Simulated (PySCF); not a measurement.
**NMR shielding calculation of C4H3F3O2**

C4H3F3O2, computed with GIAO PBE0/pcSseg-1 NMR shielding, non-relativistic, gas phase (PySCF 2.14.0).

The geometry comes from this level: GFN2-xTB, NEB image 2 of 0 to 8. It belongs to a series of runs on one base structure; here: NEB image 2 of 0 to 8. Figures and captions count atoms from 1; the log counts them from 0 in places.

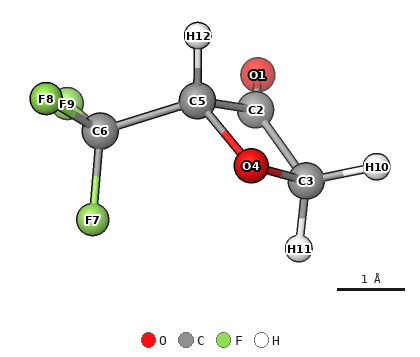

*The input geometry (ball-and-stick view, seen at a tilt; atoms are numbered from 1 in the order of the input).*

**Results in brief**

| quantity | value |
| --- | --- |
| outcome | converged |
| total energy | −603.496283 hartree |
| HOMO | −8.39 eV |
| LUMO | −1.68 eV |
| dipole moment | 2.25 D |
| isotropic shielding, O | −339.3 to 319.0 ppm |
| isotropic shielding, C | −13.5 to 90.1 ppm |
| isotropic shielding, F | 246.7 to 261.5 ppm |
| isotropic shielding, H | 25.9 to 26.1 ppm |
| hardware | 1 CPU thread, shared host |
| wall time | 27 s |
| peak memory | 0.77 GiB |

**The input**
```
{"job": {"kind": "nmr", "xc": "PBE0", "basis": "pcSseg-1", "pop": false}, "charge": 0, "multiplicity": 1}
O      0.614800     0.618000     2.077400
C      0.680900     0.216400     0.964400
C      1.635200     0.292100    -0.202200
O      0.777400    -0.573800    -0.960800
C     -0.205100    -0.654700     0.064800
C     -1.540300    -0.000400    -0.329600
F     -1.383500     0.900200    -1.298600
F     -2.436200    -0.895300    -0.758500
F     -2.100700     0.633900     0.707500
H      2.624800    -0.139800    -0.035200
H      1.732500     1.282100    -0.657300
H     -0.398600    -1.679500     0.402200
```

The first line tells a small driver script what to run in PySCF; the rest is the geometry in Å.

Command:
```bash
OMP_NUM_THREADS=1 python <driver script> task.json out
```

**What the program printed**
```
coarse grid: 11640 points
cycle   1  E = -603.1246116744  dE =  1.816e+00  |g| = 1.248e+00  |ddm| = 3.192e+00
cycle   2  E = -602.3917154191  dE =  7.329e-01  |g| = 2.393e+00  |ddm| = 2.552e+00
cycle   3  E = -603.3869140138  dE = -9.952e-01  |g| = 2.858e-01  |ddm| = 1.934e+00
cycle   4  E = -603.3995453466  dE = -1.263e-02  |g| = 1.286e-01  |ddm| = 2.660e-01
cycle   5  E = -603.4022406516  dE = -2.695e-03  |g| = 2.565e-02  |ddm| = 9.437e-02
cycle   6  E = -603.4023574355  dE = -1.168e-04  |g| = 8.631e-03  |ddm| = 2.142e-02
cycle   7  E = -603.4023696924  dE = -1.226e-05  |g| = 2.312e-03  |ddm| = 6.509e-03
cycle   8  E = -603.4023705578  dE = -8.654e-07  |g| = 6.283e-04  |ddm| = 1.927e-03
final grid: 118176 points
cycle   9  E = -603.4962408117  dE = -1.888e-05  |g| = 1.534e-02  |ddm| = 2.523e-02
cycle  10  E = -603.4961282153  dE =  1.126e-04  |g| = 2.940e-02  |ddm| = 2.738e-02
cycle  11  E = -603.4962816228  dE = -1.534e-04  |g| = 2.530e-03  |ddm| = 1.921e-02
cycle  12  E = -603.4962827251  dE = -1.102e-06  |g| = 3.236e-04  |ddm| = 1.782e-03
cycle  13  E = -603.4962827396  dE = -1.446e-08  |g| = 1.647e-04  |ddm| = 3.878e-04
cycle  14  E = -603.4962827451  dE = -5.540e-09  |g| = 3.019e-05  |ddm| = 1.419e-04
cycle  15  E = -603.4962827453  dE = -1.160e-10  |g| = 1.126e-05  |ddm| = 2.381e-05
```

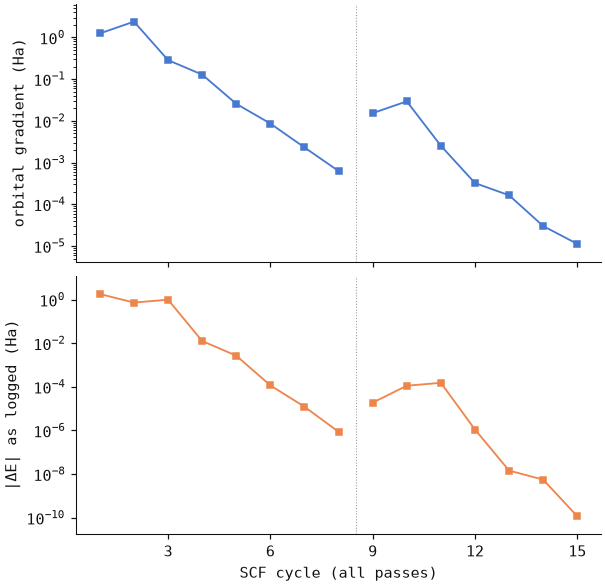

*Convergence of the self-consistent field: orbital gradient and size of the energy change against the SCF cycle. The dotted line marks the change from a coarse to the final integration grid.*

The first 8 cycles use a coarse grid, the final grid takes over at cycle 9, and the field converges after 15 cycles in all.

```
converged SCF energy = -603.4962827453

GIAO shielding tensors (ppm)
atom      isotropic    diamagn.    paramagn.     s11        s22        s33       span
  0 O     -339.260     397.500    -736.760   -904.191   -420.115    306.525   1210.716
  1 C      -13.524     249.305    -262.829   -105.046    -21.902     86.375    191.421
  2 C       90.052     251.940    -161.889     35.962     92.070    142.123    106.161
  3 O      319.006     395.479     -76.474    279.969    307.602    369.445     89.476
  4 C       82.665     254.805    -172.141     40.577     88.762    118.655     78.078
  5 C       55.688     240.116    -184.428     49.361     57.446     60.257     10.896
  6 F      261.455     473.409    -211.955    180.460    270.763    333.141    152.681
  7 F      246.672     471.020    -224.348    175.470    226.080    338.465    162.995
  8 F      255.864     472.934    -217.070    175.329    260.390    331.873    156.544
  9 H       26.037      28.027      -1.989     22.514     24.583     31.015      8.500
 10 H       25.913      28.745      -2.832     22.682     23.863     31.193      8.511
 11 H       26.109      29.727      -3.618     23.689     25.843     28.794      5.105
```

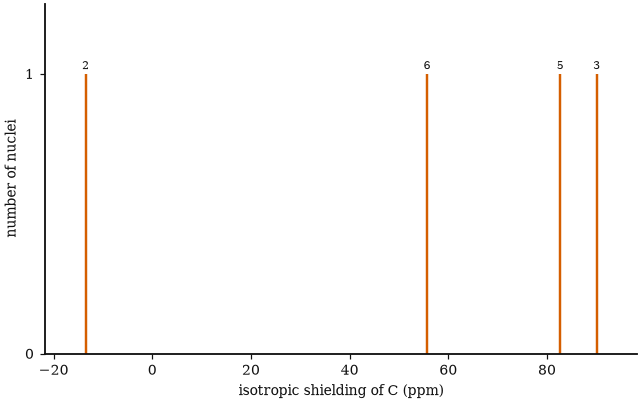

*Isotropic shieldings of the carbon nuclei in this fixed geometry, labelled by atom number; shielding grows to the right, so chemical shift grows to the left.*

The least shielded is C2 (−13.5 ppm), the most shielded C3 (90.1 ppm).

Hardware used: one thread of AMD EPYC. The machine was shared with other jobs.
